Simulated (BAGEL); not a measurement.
# CH6BNO2 (SMILES OBNCO) at B3LYP/def2-SVP (density fitting with cc-pvqz-jkfit)

Aim: the energy change on altering one bond length of CH6BNO2 at B3LYP/def2-SVP (density fitting with cc-pvqz-jkfit), from 2 runs. 

The calculation is run with BAGEL 1.2.2.

1 further run of the same task is left out (set aside as unsound or not needed).

## (1) The molecule

CH6BNO2 has 11 atoms, charge 0, and is taken as a singlet. SMILES: `OBNCO`. Geometry: relaxed at PBE0-D4/def2-TZVP. This is a higher conformer, about 10 kJ/mol above the lowest found by a separate search.

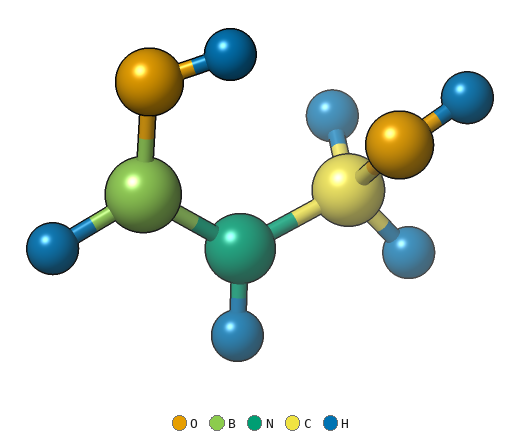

The structure, seen from a chosen angle (oxygen amber, boron green, nitrogen teal, carbon yellow, hydrogen blue).

## (2) A single-point energy at B3LYP/def2-SVP (density fitting with cc-pvqz-jkfit)

input.json

```json
{ "bagel" : [

{
  "title" : "molecule",
  "basis" : "svp",
  "df_basis" : "cc-pvqz-jkfit",
  "angstrom" : true,
  "geometry" : [
    { "atom" : "O", "xyz" : [      -0.365300,       1.867300,       0.524000 ] },
    { "atom" : "B", "xyz" : [      -0.151000,       0.776300,       1.310700 ] },
    { "atom" : "N", "xyz" : [       0.041300,      -0.514500,       0.761600 ] },
    { "atom" : "C", "xyz" : [      -0.074500,      -0.827100,      -0.621300 ] },
    { "atom" : "O", "xyz" : [       0.833500,      -0.016400,      -1.360600 ] },
    { "atom" : "H", "xyz" : [      -0.145900,       1.684700,      -0.397300 ] },
    { "atom" : "H", "xyz" : [      -0.135500,       0.915900,       2.499600 ] },
    { "atom" : "H", "xyz" : [       0.344000,      -1.265700,       1.354800 ] },
    { "atom" : "H", "xyz" : [      -1.095800,      -0.629000,      -0.978300 ] },
    { "atom" : "H", "xyz" : [       0.142100,      -1.890000,      -0.774600 ] },
    { "atom" : "H", "xyz" : [       0.672700,      -0.158500,      -2.298200 ] }
  ]
},

{
  "title" : "ks",
  "xc_func" : "b3lyp"
},

{
  "title" : "print",
  "file" : "orbitals.molden",
  "orbitals" : true
}

]}
```

The run is started by

```
$ BAGEL_NUM_THREADS=1 BAGEL input.json > input.out
```

Standard output:

```text
* using 1 threads per process

  ===============================================================
  ===============================================================

  *** Geometry ***

  { "atom" : "O", "xyz" : [     -0.690317,      3.528686,      0.990216 ] },
  { "atom" : "B", "xyz" : [     -0.285349,      1.466994,      2.476864 ] },
  { "atom" : "N", "xyz" : [      0.078046,     -0.972264,      1.439215 ] },
  { "atom" : "C", "xyz" : [     -0.140785,     -1.562992,     -1.174087 ] },
  { "atom" : "O", "xyz" : [      1.575087,     -0.030992,     -2.571161 ] },
  { "atom" : "H", "xyz" : [     -0.275711,      3.183622,     -0.750788 ] },
  { "atom" : "H", "xyz" : [     -0.256058,      1.730800,      4.723559 ] },
  { "atom" : "H", "xyz" : [      0.650066,     -2.391826,      2.560201 ] },
  { "atom" : "H", "xyz" : [     -2.070762,     -1.188638,     -1.848719 ] },
  { "atom" : "H", "xyz" : [      0.268530,     -3.571582,     -1.463782 ] },
  { "atom" : "H", "xyz" : [      1.271219,     -0.299522,     -4.342969 ] },

  Number of auxiliary basis functions:      836

  Since a DF basis is specified, we compute 2- and 3-index integrals:
    o Being stored without compression. Storage requirement is 0.067 GB

  Number of basis functions:      100
  Number of electrons      :       40

    * METHOD: MOLECULE                             0.91

  *** Kohn-Sham DFT ***

    * Removing 22445 points whose weight is below 1.00e-10
    * Grid points: 141521

  === Nuclear Repulsion ===
   177.5148725843

       - DIIS with orbital gradients will be used.

  === KS iteration (b3lyp / svp) ===
      0       -239.27429475          0.12527030           0.68
      1       -219.98903786          0.17251384           0.66
      2       -244.94264317          0.14600384           0.66
      3       -268.37890081          0.05141021           0.66
      4       -270.96840279          0.03314145           0.68
      5       -271.61491547          0.00661556           0.67
      6       -271.63458439          0.00436030           0.67
      7       -271.64426339          0.00172984           0.66
      8       -271.64445327          0.00174616           0.66
      9       -271.64610058          0.00028607           0.68
     10       -271.64612911          0.00017502           0.69
     11       -271.64614521          0.00003541           0.68
     12       -271.64614568          0.00002211           0.68
     13       -271.64614595          0.00000641           0.69
     14       -271.64614597          0.00000067           0.68
     15       -271.64614597          0.00000078           0.69
     16       -271.64614597          0.00000009           0.69
     17       -271.64614597          0.00000006           0.70
     18       -271.64614597          0.00000001           0.69
     19       -271.64614597          0.00000000           0.70
    * SCF iteration converged.

    * Permanent dipole moment:
           (    0.086482,     1.200780,     1.009408) a.u.

    * METHOD: KS                                  14.53

    * METHOD: PRINT                                0.02

  ===============================================================
```

It took 16 s on 1 thread of Arm Neoverse V1, shared host; peak memory 0.65 GiB.

## (3) The distorted shape, same level

calc.json

```json
{ "bagel": [

{
  "title": "molecule",
  "basis": "svp",
  "df_basis": "cc-pvqz-jkfit",
  "angstrom": "true",
  "geometry": [
    { "atom": "O", "xyz": [      -0.307397,       2.023607,       1.215481 ] },
    { "atom": "B", "xyz": [      -0.093097,       0.932607,       2.002181 ] },
    { "atom": "N", "xyz": [       0.099203,      -0.358193,       1.453081 ] },
    { "atom": "C", "xyz": [      -0.074500,      -0.827100,      -0.621300 ] },
    { "atom": "O", "xyz": [       0.833500,      -0.016400,      -1.360600 ] },
    { "atom": "H", "xyz": [      -0.087997,       1.841007,       0.294181 ] },
    { "atom": "H", "xyz": [      -0.077597,       1.072207,       3.191081 ] },
    { "atom": "H", "xyz": [       0.401903,      -1.109393,       2.046281 ] },
    { "atom": "H", "xyz": [      -1.095800,      -0.629000,      -0.978300 ] },
    { "atom": "H", "xyz": [       0.142100,      -1.890000,      -0.774600 ] },
    { "atom": "H", "xyz": [       0.672700,      -0.158500,      -2.298200 ] }
  ]
},

{ "title": "ks", "xc_func": "b3lyp", "charge": 0 },

{ "title": "print", "file": "orbitals.molden", "orbitals": "true" }

]}
```

The run is started by

```
$ BAGEL_NUM_THREADS=1 BAGEL calc.json > calc.out
```

Standard output:

```text
* using 1 threads per process

  ===============================================================
  ===============================================================

  *** Geometry ***

  { "atom" : "O", "xyz" : [     -0.580896,      3.824063,      2.296926 ] },
  { "atom" : "B", "xyz" : [     -0.175928,      1.762372,      3.783574 ] },
  { "atom" : "N", "xyz" : [      0.187467,     -0.676887,      2.745925 ] },
  { "atom" : "C", "xyz" : [     -0.140785,     -1.562992,     -1.174087 ] },
  { "atom" : "O", "xyz" : [      1.575087,     -0.030992,     -2.571161 ] },
  { "atom" : "H", "xyz" : [     -0.166290,      3.478999,      0.555922 ] },
  { "atom" : "H", "xyz" : [     -0.146637,      2.026178,      6.030269 ] },
  { "atom" : "H", "xyz" : [      0.759487,     -2.096449,      3.866911 ] },
  { "atom" : "H", "xyz" : [     -2.070762,     -1.188638,     -1.848719 ] },
  { "atom" : "H", "xyz" : [      0.268530,     -3.571582,     -1.463782 ] },
  { "atom" : "H", "xyz" : [      1.271219,     -0.299522,     -4.342969 ] },

  Number of auxiliary basis functions:      836

  Since a DF basis is specified, we compute 2- and 3-index integrals:
    o Being stored without compression. Storage requirement is 0.067 GB

  Number of basis functions:      100
  Number of electrons      :       40

    * METHOD: MOLECULE                             0.89

  *** Kohn-Sham DFT ***

    * Removing 20775 points whose weight is below 1.00e-10
    * Grid points: 143191

  === Nuclear Repulsion ===
   160.5279997828

       - DIIS with orbital gradients will be used.

  === KS iteration (b3lyp / svp) ===
      0       -241.81322467          0.11036472           0.67
      1       -228.57943545          0.15183407           0.66
      2       -244.14581390          0.12253302           0.66
      3       -264.47513795          0.07657134           0.65
      4       -261.29088319          0.09402095           0.65
      5       -271.19737134          0.02296955           0.65
      6       -271.42703381          0.01344010           0.65
      7       -271.51758453          0.00543767           0.66
      8       -271.53004829          0.00306507           0.65
      9       -271.53470134          0.00171627           0.64
     10       -271.53640177          0.00024564           0.65
     11       -271.53643468          0.00009548           0.64
     12       -271.53643990          0.00002704           0.65
     13       -271.53644031          0.00000641           0.64
     14       -271.53644033          0.00000209           0.65
     15       -271.53644033          0.00000152           0.64
     16       -271.53644034          0.00000044           0.64
     17       -271.53644034          0.00000028           0.64
     18       -271.53644034          0.00000009           0.66
     19       -271.53644034          0.00000001           0.65
     20       -271.53644034          0.00000001           0.65
    * SCF iteration converged.

    * Permanent dipole moment:
           (    0.122816,     1.281926,     1.561464) a.u.

    * METHOD: KS                                  14.67

    * METHOD: PRINT                                0.02

  ===============================================================
```

It took 16 s on 1 thread of Arm Neoverse V1, shared host; peak memory 0.66 GiB.

## (4) Results

At B3LYP/def2-SVP (density fitting with cc-pvqz-jkfit):

```
                                                         quantity          value
                                        first shape: total energy  -271.64615 Eh
                                       first shape: dipole moment         3.99 D
                                         first shape: HOMO energy       -7.12 eV
                                         first shape: LUMO energy        0.69 eV
                                       first shape: HOMO–LUMO gap        7.81 eV
                                    distorted shape: total energy  -271.53644 Eh
                                   distorted shape: dipole moment         5.14 D
                                     distorted shape: HOMO energy       -6.67 eV
                                     distorted shape: LUMO energy       -1.95 eV
                                   distorted shape: HOMO–LUMO gap        4.72 eV
energy change with the N3–C4 bond stretched from 1.423 to 2.134 Å       2.985 eV
```

In words: With the N3–C4 bond stretched from 1.423 to 2.134 Å the energy rises by 2.99 eV (69 kcal/mol). The first shape isn't relaxed at this level, so the change isn't measured from a minimum.
